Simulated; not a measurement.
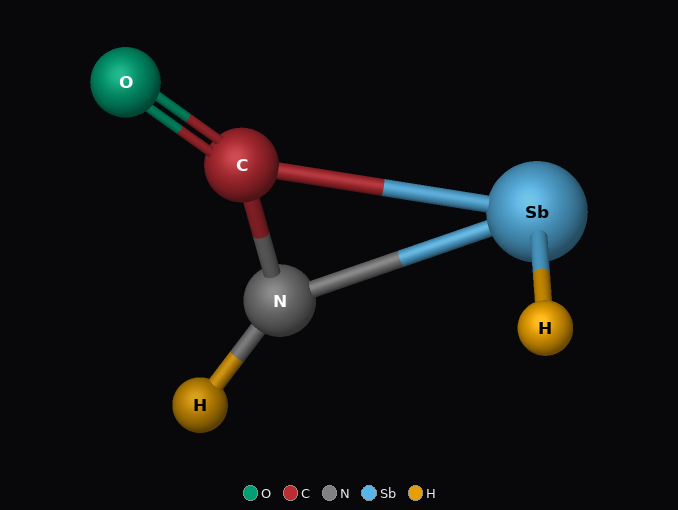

The structure as it stands in the input.

Input file:

```yaml
crystal:
  periodic: [false, false, false]
  atoms:
    - {symbol: O, position_ang: [-0.688962, -1.691254, -0.866679]}
    - {symbol: C, position_ang: [-0.105667, -0.733456, -0.484109]}
    - {symbol: N, position_ang: [0.724880, -0.273572, 0.401655]}
    - {symbol: Sb, position_ang: [0.276654, 1.494236, -0.653381]}
    - {symbol: H, position_ang: [0.971118, -0.697638, 1.289371]}
    - {symbol: H, position_ang: [-1.135822, 1.837583, 0.266944]}
basis:
  gaussian: {orbitals: def2-SVP}
hamiltonian: {xc: {name: BLYP}}
md: {timestep: 0.5 fs, n_steps: 20, ensemble: nve, temperature: 700, initial_velocities: maxwell_boltzmann, seed: 679}
```

It was started with:

```sh
dft run in.yaml --threads 2 --pin off --events-out ev --progress --plain --max-ram 4352MiB
```

What the program printed (its end):

```
mean field -11137.08897813 eV, -409.2804709562 hartree, gradient 1.9e-5 eV, S^2 0.000000; 1 other end points of the search recorded, 0 dependent functions left out
the calculation of the forces begins
reference -11137.08925337 eV, -409.2804810710 hartree; 23, 23 occupied and 55, 55 virtual orbitals, 905 factors
md step    20: t =    10.00 fs  T =   547.5 K  F+E_penalty+E_count = -11137.08897813 eV  E_kin = 0.283068 eV  conserved = -11136.80591037 eV  (31 SCF iters)
Total energy: -11137.08925337 eV, -409.2804810710 hartree
Atom 0 at    -0.712335    -1.724751    -0.871074 Å, force     0.444552     0.850997     0.473944 eV/Å
Atom 1 at    -0.112713    -0.739935    -0.482397 Å, force    -0.454112    -1.387253    -0.556018 eV/Å
Atom 2 at     0.788795    -0.323629     0.403658 Å, force    -0.334570     0.433305    -0.117243 eV/Å
Atom 3 at     0.276360     1.502317    -0.652182 Å, force    -0.458023     1.102349    -0.343475 eV/Å
Atom 4 at     0.796879    -0.549963     1.393931 Å, force     0.063746    -0.515001     0.609099 eV/Å
Atom 5 at    -1.359350     2.018229     0.039042 Å, force     0.738409    -0.484397    -0.066307 eV/Å
Dipole moment:     0.233214     0.382915     0.316005 e Å
```

The calculation finished and met its thresholds.

Timing: the calculation behind this (6 atoms in its input) took 26 s on 2 threads of Arm Neoverse V1. The host was shared, so the time is rough. The program was a development build.
